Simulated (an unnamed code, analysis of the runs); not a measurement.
# Scatterers in a linear Ag chain, part 3 of 6

Wanted: T(E), conductance and thermopower of the chain with each of a few defects.

unnamed code; DFT LDA, plane waves, PAW; relaxation of a chain's period (the session's first sound run).

So far, conductance of the lead as this run defines it (G₀): step 3 (bands of the perfect wire) 1.000.

### 5. The open system, 14 atoms, defect SS set into the chain

This step: DFT LDA, plane waves, PAW; transmission of a junction in a chain (unnamed code).

The cell is now read as a scatterer between two semi-infinite leads, named by two sites one period apart. The scattering states in its self-consistent potential are matched to the leads' states at each energy. One point across is taken, as for a wire in vacuum.

The input, input.yaml:

```yaml
crystal:
  lattice:
    - [7.5, 0.0, 0.0]
    - [0.0, 7.5, 0.0]
    - [0.0, 0.0, 34.5814161237]
  atoms:
    - { symbol: Ag, position: [0.5, 0.5, 0.0] }
    - { symbol: Ag, position: [0.5, 0.5, 0.073566527] }
    - { symbol: Ag, position: [0.5, 0.5, 0.147133054] }
    - { symbol: Ag, position: [0.5, 0.5, 0.22069958] }
    - { symbol: Ag, position: [0.496981442, 0.5, 0.2984614658] }
    - { symbol: Ag, position: [0.5211286451, 0.5, 0.376067499] }
    - { symbol: Ag, position: [0.5055661341, 0.5, 0.4534959076] }
    - { symbol: Ag, position: [0.4932613306, 0.5, 0.6240267421] }
    - { symbol: Ag, position: [0.4787916206, 0.5, 0.7013993447] }
    - { symbol: Ag, position: [0.5, 0.5, 0.77930042] }
    - { symbol: Ag, position: [0.5, 0.5, 0.852866946] }
    - { symbol: Ag, position: [0.5, 0.5, 0.926433473] }
    - { symbol: S, position: [0.5964746911, 0.5, 0.5191424271] }
    - { symbol: S, position: [0.4029330019, 0.5, 0.5583215794] }
kpoints:
  mp_grid: { grid: [1, 1, 4] }
scf:
  occupations: { method: fermi_dirac, width: 0.05 }
hamiltonian:
  xc: lda
output:
  transmission:
    e_range: [-2, 2]
    de: 0.035
    kmesh: [1, 1]
    reduced_basis: true
    leads: [[11, 0]]
  dos: { projected: true, e_range: [-4, 3] }
  write_potential: true
  write_density: true
  volumetric_format: npy
  elf: true
```

Started as:

```console
$ dft run input.yaml --threads 4 --pin off --max-ram 8192MiB --backend cpu --events-out ev --progress --plain --runs-dir out
```

Numbers of over 12 decimals in the logs are rounded to 6 here.

What it wrote:

```text
[...]
Crystal: 14 atoms, lattice volume = 1945.205 Å³
Basis set: ecut = 420 eV, 38051 PW (Γ)
Bands: 144, of which v1, the nominal top of the filled ones, is band 120 counted from 1 (119 counted from 0)
Symmetry: 2 space group operations
[...]
k-points: 3 of 4 (time reversal used)
[...]
SCF iter   1: F=—  HF=-91212.092327 eV  |F-HF|=—  |Δ(HF+E_count)|=         —  Δρ=5.90e-3  dr2=3.24e0  ethr=1.77e-3  ⟨swp⟩=8.7  Hψ=1993  notcnv=0  defer=9
[...]
SCF iter  16: F=-91211.939139 eV  HF=-91211.939140 eV  |F-HF|=4.42e-8  |Δ(HF+E_count)|=   2.55e-8  Δρ=1.22e-6  dr2=5.63e-8  ethr=4.17e-11  ⟨swp⟩=14.7  Hψ=1578  notcnv=0
SCF 1 converged in 16 iterations: F = -91211.939139 eV  dr2 = 5.63e-8
[...]
transmission: 44 of 264 steps passed
transmission: 88 of 264 steps passed
[...]
transmission: 264 of 264 steps passed
WARN: The output density's exchange-correlation potential varies sharply where the density is thin. Do not read a vacuum level from v_tot or v_xc, or from such a field of the output density. On a cell that repeats whose density bears no net charge and no dipole along the vacuum's axis use v_es (v_loc + v_h of the components); under efield.dipole_correction with no amplitude use v_es + v_field, which holds any externa [...]
SCF converged after 16 iterations
Free energy (F): -91211.939139 eV
[...]
Internal energy: -91211.813924 eV  (E = F + TS)
E sigma→0 (E₀):  -91211.876532 eV
Entropy (-TS):   -0.125216 eV (-8.944 meV/atom)
Fermi energy:    -2.978253 eV
[...]
--- Band table (eV) ---
  k-point 0: bands = [... 116 lower, -3.6905, -3.6549, -3.2175, -3.0573, -2.9890, -2.4341, -1.9995, -1.1399, ... 20 higher]
  k-point 1: bands = [... 116 lower, -3.7640, -3.5701, -3.3040, -2.9890, -2.9634, -2.5158, -1.9194, -1.2115, ... 20 higher]
  k-point 2: bands = [... 116 lower, -3.8321, -3.4920, -3.3921, -2.9890, -2.8763, -2.6041, -1.8419, -1.2854, ... 20 higher]
--- Transmission ---
  basis      : 497 plane waves across, 44 finite elements along
  points     : 1, standing for a mesh of 1 x 1
[...]
crystal 0  : Ag1, at the sites [11, 0], period 2.5440 Å, over 17.81 Å; its Hamiltonian steps by up to 22.5 meV
[...]
filled         : 0.9 meV under the level at which it is neutral
    channels       : 1.000000e0 a spin
[...]
junction   : crystal 0 to crystal 0, 0.57 to 32.61 Å
    transmission   : 4.663970e-1 a spin
    error estimate : 7.192699e-5 a spin from the reduction of the transverse basis, at the most 4.072143e-4 at -0.845000 eV
    conductance    : 6.3819e13 S/m² at 300 K (6.3768e13 on every other energy)
    error estimate : 0.1 % from the energy spacing and 0.0 % from band edges of the leads and from resonances (wavevectors taken as independent; lower de), 0.0 % from the reduction of the transverse basis, 5.5 % from the steps of its leads' Hamiltonians or their offsets (lay more layers), 0.1 % from the distance to neutral
    resistance     : 8.4096e-3 Ω µm² beyond half of each lead's own
```

The job ended after 72 s (4 threads of Arm Neoverse V2, shared host; peak memory 3.1 GiB; 4.4 min of CPU time).

Numbers from this step:

* energy at zero smearing: -91211.8765 eV
* transmission at the energy nearest the Fermi level, one spin: 0.4664
* step of the lead's Hamiltonian: 22.5 meV
* conductance of the junction: 0.4633 G₀

Table of transmission, one spin by energy, zero at the Fermi level:

| energy (eV) | transmission, one spin |
| --- | --- |
| -2.0000 | 0.368 |
| -1.7550 | 0.00778 |
| -1.5100 | 1.1e-5 |
| -1.2650 | 0 |
| -0.9850 | 0.299 |
| -0.8100 | 0.974 |
| -0.7400 | 0.955 |
| -0.4950 | 0.711 |
| -0.2500 | 0.589 |
| -0.0050 | 0.466 |
| 0.2400 | 0.331 |
| 0.4850 | 0.232 |
| 0.7650 | 0.167 |
| 1.0100 | 0.137 |
| 1.2550 | 0.118 |
| 1.5000 | 0.105 |
| 1.7450 | 0.0933 |

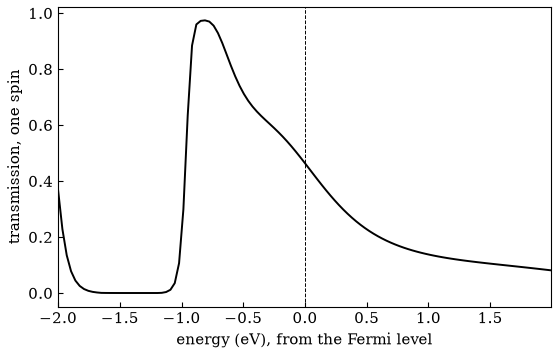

Transmission, one spin, plotted against energy.

The open channels of the lead, one spin by energy, zero at the Fermi level:

| energy (eV) | open channels of the lead, one spin |
| --- | --- |
| -2.000 | 3 |
| -1.510 | 1 |
| -0.985 | 1 |
| -0.495 | 1 |
| -0.005 | 1 |
| 0.485 | 1 |
| 1.010 | 1 |
| 1.500 | 1 |

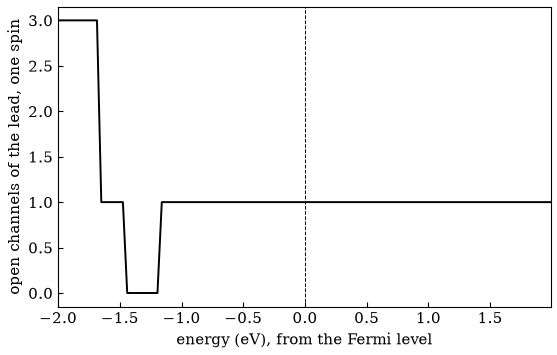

Open channels of the lead, one spin, plotted against energy.

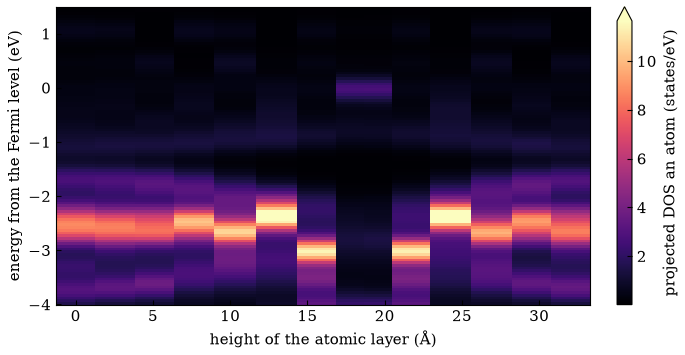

Projected DOS an atom over height of the atomic layer and energy from the Fermi level. Layers: Ag Ag Ag Ag Ag Ag Ag S S Ag Ag Ag Ag Ag (hydrogen named only where alone); broadened by a Gaussian of 0.15 eV, since few k-points sample the long cell.

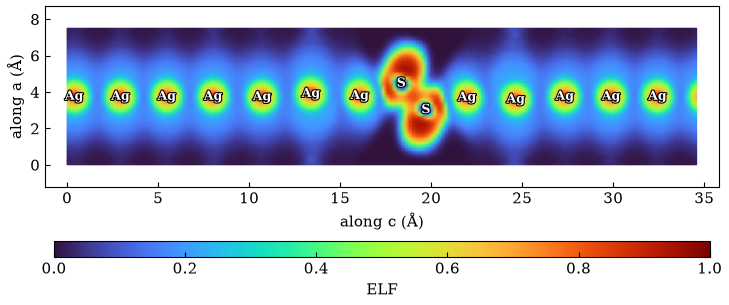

ELF in the ca plane at fractional y = 0.500, with atoms of Ag and S within 0.2 Å of it. It is the smooth field of the valence electrons, not physical close to the nuclei.

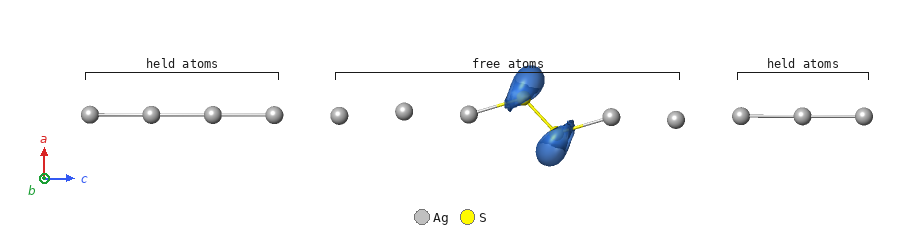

Surface of ELF = 0.85.

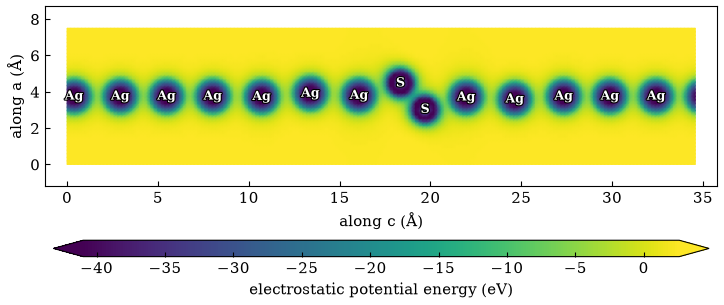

Electrostatic potential energy in the ca plane at fractional y = 0.500, with atoms of Ag and S within 0.2 Å of it. With pseudopotentials it is smooth inside the atoms' cores, unlike the true potential.

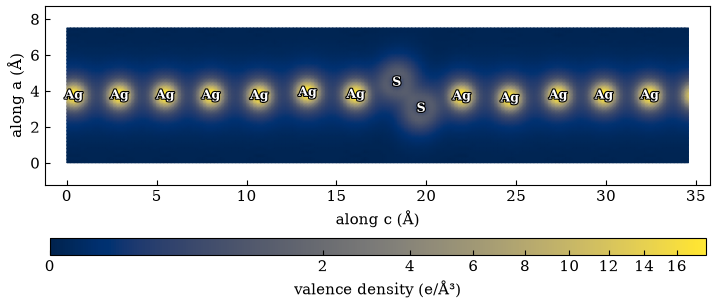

Valence density in the ca plane at fractional y = 0.500, with atoms of Ag and S within 0.2 Å of it. It is the smooth field of the valence electrons, not physical close to the nuclei. The colour scale is stretched toward low values.

By hand: the program gives 6.3819 × 10^13 S/m² over the cell's cross-section of 56.25 Å² = 5.625 × 10^-19 m², so one cell conducts 3.590 × 10^-5 S. Divided by G0 = 2e²/h = 7.748 × 10^-5 S this is 0.463 G0, a resistance of 27.9 kΩ.

The conductance is 0.463 G₀, with 1 channel a spin open in the lead. The lead's Hamiltonian steps by 22.5 meV, which the program lets pass, though it counts in the error estimate. The largest term of the program's error estimate is 6 %.

### 6. Conductance and thermopower from T(E), 14 atoms

This step: Landauer integrals over the computed T(E), interpolated linearly between its energies (analysis of the runs above).

Conductance and thermopower are moments of T(E) over the thermal window; sliding the window along E stands for a gate that leaves T(E) rigid.

Numbers from this step:

```
conductance at 300 K, interpolated from T(E) : 0.4633 G₀
thermopower at 300 K                         : 8.908 μV/K
Lorenz number over L0                        : 0.9946
```

T(E) held rigid; rough near sharp steps of T(E). The conductance at 300 K by shift of the leads' level:

| shift of the leads' level (eV) | conductance at 300 K (G₀) |
| --- | --- |
| -1.0 | 0.288 |
| -0.8 | 0.962 |
| -0.6 | 0.814 |
| -0.4 | 0.655 |
| -0.2 | 0.567 |
| 0.0 | 0.463 |
| 0.2 | 0.352 |
| 0.4 | 0.262 |
| 0.6 | 0.201 |
| 0.8 | 0.162 |
| 1.0 | 0.138 |
| 1.2 | 0.122 |
| 1.4 | 0.110 |
| 1.6 | 0.100 |

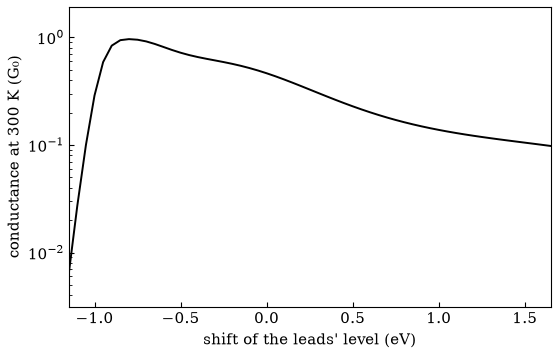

Conductance at 300 K against shift of the leads' level.

T(E) held rigid; rough near sharp steps of T(E). Table of thermopower at 300 K by shift of the leads' level:

| shift of the leads' level (eV) | thermopower at 300 K (μV/K) |
| --- | --- |
| -1.0 | -125 |
| -0.8 | -0.804 |
| -0.6 | 9.45 |
| -0.4 | 5.86 |
| -0.2 | 5.88 |
| 0.0 | 8.91 |
| 0.2 | 10.8 |
| 0.4 | 10.5 |
| 0.6 | 8.85 |
| 0.8 | 6.89 |
| 1.0 | 5.20 |
| 1.2 | 4.05 |
| 1.4 | 3.49 |
| 1.6 | 3.47 |

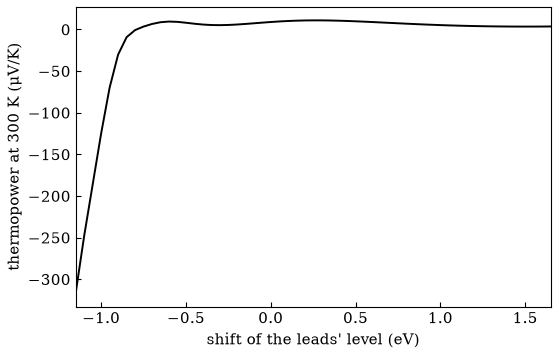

Thermopower at 300 K, plotted against shift of the leads' level.

The two levels move by half the bias each and T(E) is held rigid. Table of current from the zero-bias T(E) by bias:

| bias (V) | current from the zero-bias T(E) (μA) |
| --- | --- |
| 0.000 | 0 |
| 0.100 | 3.59 |
| 0.200 | 7.17 |
| 0.300 | 10.8 |
| 0.400 | 14.3 |
| 0.500 | 17.9 |
| 0.600 | 21.4 |
| 0.700 | 25.0 |
| 0.800 | 28.5 |
| 0.900 | 32.1 |
| 1.000 | 35.7 |
| 1.100 | 39.4 |
| 1.200 | 43.3 |
| 1.300 | 47.3 |
| 1.400 | 51.5 |
| 1.500 | 55.8 |
| 1.600 | 60.1 |
| 1.700 | 64.4 |
| 1.800 | 68.5 |
| 1.900 | 71.9 |
| 2.000 | 74.1 |

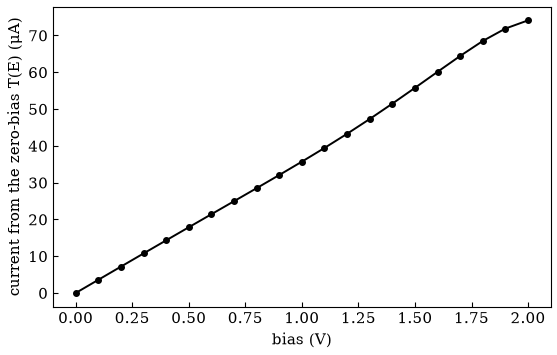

Current from the zero-bias T(E), plotted against bias.

By hand, Mott's formula: S = −(π²k²T/3e) d ln T/dE, and π²k²T/3e = 7.33 μV/K × eV at 300 K. The computed T is 0.505 at -0.075 eV and 0.426 at +0.065 eV, so d ln T/dE ≈ -1.22 per eV and S ≈ 8.93 μV/K, against 8.91 from the integrals.

The thermopower is 8.91 μV/K. The Lorenz ratio is 0.99, where the Wiedemann-Franz law gives 1. Moving the level by up to 0.1 eV either way gives 7.4 to 10 μV/K.

(Part 3 of 6 ends here.)

[Logs are printed without paths, hosts, clocks, repeated set-up lines and the standing remarks that a program may print on its own settings, such as how far it seeks lower states.]

[Hosts, paths, dates, database ids (printed as entryN), source tags and the programs' standing remarks are cut or masked in the printed files.]
